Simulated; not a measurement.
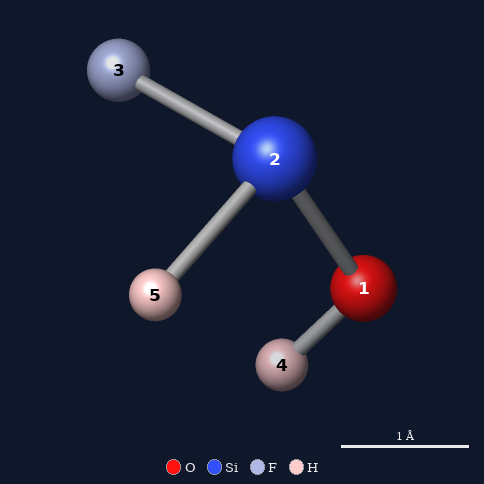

The view is orthographic, and the bar gives the scale. State: charge −1, singlet. The geometry was computed by an optimisation with PBE0-D4/def2-TZVPD. No frequency run is at hand to confirm it as a minimum.

Reconstruct the coordinates (Å) as seen: x to the right, y up, z towards the viewer, origin at the mean of the atomic positions.

```xyz
5
FH2OSi
O    0.99  -0.42  -0.59
Si   0.29   0.61   0.61
F   -0.95   1.31  -0.32
H    0.34  -1.03  -0.96
H   -0.66  -0.47   1.26
```

Cost: a run of the PBE0-D4/def2-TZVPD calculation behind this (5 atoms in its input) took 20 s on 2 threads of Intel Xeon Platinum 8259CL. The host was shared, and the program was a development build.
